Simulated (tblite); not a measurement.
# IPEA1-xTB run of C2H7OPSi (SMILES O=CC[SiH2]P)

Aim: the vertical ionisation energy of C2H7OPSi at IPEA1-xTB, from 2 runs. Input form: a Python script.

The calculation is run with tblite 0.8.0.

4 further runs of the same task are left out: 4 set aside as unsound or not needed.

## (1) The molecule

C2H7OPSi has 12 atoms, charge 0, and is taken as a singlet. SMILES: `O=CC[SiH2]P`. Geometry: relaxed at GFN2-xTB. This is one conformer, not always the lowest.

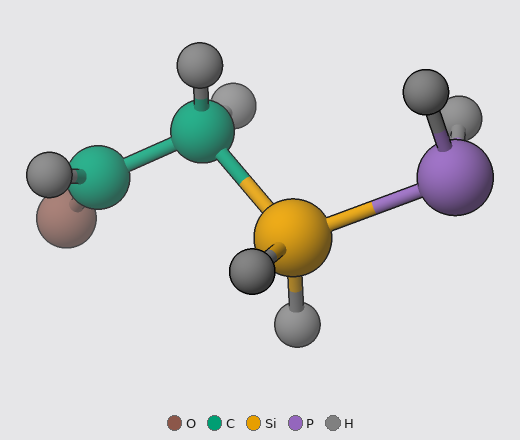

Viewed from a chosen angle; oxygen brown, carbon teal, silicon amber, phosphorus purple, hydrogen grey.

## (2) A single-point energy at IPEA1-xTB

script.py reads:

```python
"""IPEA1-xTB single point"""
import json
import numpy as np
from tblite.interface import Calculator

symbols = ["O", "C", "C", "Si", "P", "H", "H", "H", "H", "H", "H", "H"]
numbers = np.array([8, 6, 6, 14, 15, 1, 1, 1, 1, 1, 1, 1])
positions = np.array([  # bohr
    [-1.508115, 5.076522, 1.372546],
    [-1.489652, 2.919740, 2.084141],
    [0.406631, 0.996528, 1.373037],
    [-0.843706, -0.756042, -1.569002],
    [1.871207, -3.753109, -2.857398],
    [-3.015209, 2.185109, 3.318378],
    [0.705926, -0.342985, 2.904320],
    [2.188624, 1.905335, 0.883693],
    [-1.184575, 1.057151, -3.625081],
    [-3.235268, -1.994776, -0.916460],
    [4.040782, -2.352029, -2.434837],
    [2.063354, -4.941464, -0.533337],
])

tb = Calculator("IPEA1-xTB", numbers, positions, charge=0, uhf=0)
result = tb.singlepoint()

print(f"total energy: {result.get('energy') * 627.5095:.8f} kcal/mol")
eps = np.atleast_2d(result.get("orbital-energies")) * 27.211386
occ = np.atleast_2d(result.get("orbital-occupations"))
filled = occ.sum(axis=0) if eps.shape[0] == 1 else occ[0]
homo = np.nonzero(filled > 0.5)[0].max()
print(f"HOMO {eps[0, homo]:.4f} eV")
if homo + 1 < eps.shape[1]:
    print(f"LUMO {eps[0, homo + 1]:.4f} eV, gap {eps[0, homo + 1] - eps[0, homo]:.4f} eV")
mu = result.get("dipole") * 2.541746
print(f"|mu|: {np.linalg.norm(mu):.4f} D, components " + " ".join(f"{c:.4f}" for c in mu))
q = result.get("charges")
print("Charges:", " ".join(f"{s}{i + 1}={c:+.4f}" for i, (s, c) in enumerate(zip(symbols, q))))
out = {k: np.asarray(result.get(k)).tolist() for k in ("energy", "gradient", "charges", "dipole", "orbital-energies", "orbital-occupations")}
out.update(symbols=symbols, positions=(positions * 0.529177210903).tolist())
json.dump(out, open("results.json", "w"))
```

Launch:

```bash
$ python script.py
```

Output:

```text
------------------------------------------------------------
  cycle        total energy    energy error   density error
------------------------------------------------------------
      1     -17.64908126831  -1.7862656E+01   4.4338144E-01
      2     -17.73014698563  -8.1065717E-02   2.9230119E-01
      3     -17.75430842707  -2.4161441E-02   2.0316297E-01
      4     -17.90531768870  -1.5100926E-01   1.3385333E-02
      5     -17.90607455728  -7.5686858E-04   4.8299848E-03
      6     -17.90614301498  -6.8457697E-05   1.5621245E-03
      7     -17.90614492148  -1.9064993E-06   5.5737192E-04
      8     -17.90614514230  -2.2082145E-07   2.3270683E-04
      9     -17.90614537594  -2.3363978E-07   6.0460472E-05
     10     -17.90614538086  -4.9193289E-09   2.3011765E-05
     11     -17.90614538233  -1.4695374E-09   7.7871991E-06
------------------------------------------------------------

 total:                                   0.014 sec
total energy: -11236.27633579 kcal/mol
HOMO -11.1728 eV
LUMO -6.8103 eV, gap 4.3625 eV
|mu|: 3.5182 D, components 1.1211 -2.6098 2.0760
Charges: O1=-0.3089 C2=+0.1469 C3=-0.0820 Si4=+0.1678 P5=-0.1062 H6=+0.0458 H7=+0.0580 H8=+0.0633 H9=-0.0337 H10=-0.0376 H11=+0.0436 H12=+0.0431
```

It took 0.18 s on 1 thread of Intel Xeon Platinum 8259CL at 2.50GHz (Skylake/Cascade Lake), shared host.

## (3) The doublet cation, same level

script.py: that of step 2 with these lines changed.

```diff
@@ -1,2 +1 @@
-"""IPEA1-xTB single point"""
 import json
@@ -22,6 +21,6 @@
 
-tb = Calculator("IPEA1-xTB", numbers, positions, charge=0, uhf=0)
+tb = Calculator("IPEA1-xTB", numbers, positions, charge=1, uhf=1)
 result = tb.singlepoint()
 
-print(f"total energy: {result.get('energy') * 627.5095:.8f} kcal/mol")
+print(f"E(total): {result.get('energy') * 2625.4996:.8f} kJ/mol")
 eps = np.atleast_2d(result.get("orbital-energies")) * 27.211386
@@ -34,3 +33,3 @@
 mu = result.get("dipole") * 2.541746
-print(f"|mu|: {np.linalg.norm(mu):.4f} D, components " + " ".join(f"{c:.4f}" for c in mu))
+print(f"dipole: {np.linalg.norm(mu):.4f} D, components " + " ".join(f"{c:.4f}" for c in mu))
 q = result.get("charges")
```

Launch:

```bash
$ python script.py
```

Output:

```text
------------------------------------------------------------
  cycle        total energy    energy error   density error
------------------------------------------------------------
      1     -17.11655289461  -1.7330128E+01   4.5474425E-01
      2     -17.06290511310   5.3647782E-02   3.3056679E-01
      3     -17.22380128868  -1.6089618E-01   2.3973515E-01
      4     -17.38032409960  -1.5652281E-01   7.3056993E-02
      5     -17.38768635846  -7.3622589E-03   6.1862677E-02
      6     -17.41182207019  -2.4135712E-02   1.8355277E-02
      7     -17.41202126330  -1.9919311E-04   1.2034081E-02
      8     -17.41284813947  -8.2687617E-04   7.6392020E-03
      9     -17.41296902935  -1.2088989E-04   6.0367769E-03
     10     -17.41319371629  -2.2468694E-04   4.4212706E-04
     11     -17.41319384758  -1.3129183E-07   2.4181999E-04
     12     -17.41319430727  -4.5968829E-07   3.2884602E-05
     13     -17.41319430929  -2.0148221E-09   1.4817359E-05
------------------------------------------------------------

 total:                                   0.015 sec
E(total): -45718.33469375 kJ/mol
HOMO -15.6702 eV
LUMO -11.2223 eV, gap 4.4479 eV
dipole: 4.4131 D, components 1.8311 -3.9865 0.4797
Charges: O1=-0.1806 C2=+0.1865 C3=-0.0544 Si4=+0.3563 P5=+0.0808 H6=+0.1402 H7=+0.1064 H8=+0.1123 H9=+0.0108 H10=+0.0054 H11=+0.1184 H12=+0.1179
```

It took 0.18 s on 1 thread of Intel Xeon Platinum 8259CL at 2.50GHz (Skylake/Cascade Lake), shared host.

## (4) Results

Level: IPEA1-xTB.

```
                                             quantity         value
                       singlet C2H7OPSi: total energy  -17.90615 Eh
                      singlet C2H7OPSi: dipole moment        3.52 D
                        singlet C2H7OPSi: HOMO energy     -11.17 eV
                        singlet C2H7OPSi: LUMO energy      -6.81 eV
                      singlet C2H7OPSi: HOMO–LUMO gap       4.36 eV
           singlet C2H7OPSi: largest force on an atom    0.955 eV/Å
                         doublet cation: total energy  -17.41319 Eh
doublet cation: HOMO energy (as the program lists it)     -15.67 eV
doublet cation: LUMO energy (as the program lists it)     -11.22 eV
             doublet cation: largest force on an atom    1.759 eV/Å
   vertical ionisation energy (to the doublet cation)     13.414 eV
```

**Reading.** The vertical ionisation energy comes to 13.41 eV (309 kcal/mol). The largest force (singlet C2H7OPSi) is 0.95 eV/Å: the shape isn't a stationary point for this species at this level. xTB total energies overstate such differences by several eV unless an empirical shift is taken off; none is applied here. Mulliken charges (singlet C2H7OPSi) run from -0.31 on O1 to +0.17 on Si4. Mulliken charges (doublet cation) run from -0.18 on O1 to +0.36 on Si4.
